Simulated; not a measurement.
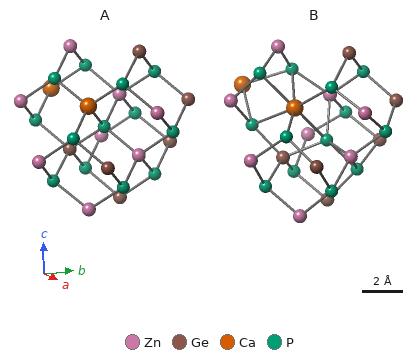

Two geometries of a defect cell of composition Zn16Ge14Ca2P32, drawn at one scale. One is the start of a relaxation, the other its converged end. Style: ball-and-stick. Shown: the atoms within 5.0 Å of the atom that moves most (axes of the cell of the calculation (origin shifted)), slightly off an axis.

Level of theory: DFT, PBEsol, PAW, plane waves. Set-up: plane-wave cutoff 420 eV; k-point mesh 1 × 1 × 1; mesh shifted by (0.25, 0.25, 0.25); collinear spin; atoms relaxed in a fixed cell; force threshold 0.03 eV/Å; at most 80 steps.

Q: Which geometry has the lower energy?

A: Structure B is the relaxed one. The atoms of the start lie slightly off their symmetric places, so part of the fall in energy undoes that. The largest moves, 1.16 Å, are those of P atoms. Largest moves by element: P 1.16 Å, Ca 1.04 Å, Zn 0.67 Å, Ge 0.49 Å. The lattice vectors keep their values. Among the contacts that change: P–P 3.799 → 2.303 Å, Ca–P 4.468 → 3.145 Å, Ca–P 4.469 → 3.493 Å, Ca–P 2.315 → 2.790 Å. New bonds form, among them: Ca–P (4.47 → 3.15 Å). Among the angles between lasting bonds that change: P–Ca–P 109.6° → 162.2°, Zn–P–Ca 108.0° → 73.8°, Ge–P–Ca 107.6° → 76.5°. After 16 geometry steps the energy has fallen by 6.545 eV per cell of the calculation. Largest force component: 3.1 eV/Å at the start, 0.012 eV/Å at the end. The program noted that the starting moments weren't kept.

Run time: the PBEsol relaxation behind this (64 atoms in its input) took 21 s on one NVIDIA GB200 GPU, with 8 threads of Arm Neoverse V2. Command: `dft run in.yaml --threads 8 --pin off --max-ram 118750MiB --runs-dir r --events-out ev --progress --plain --backend cuda --devices 0, --max-vram 170GiB`. The host was shared, and the program was a development build.
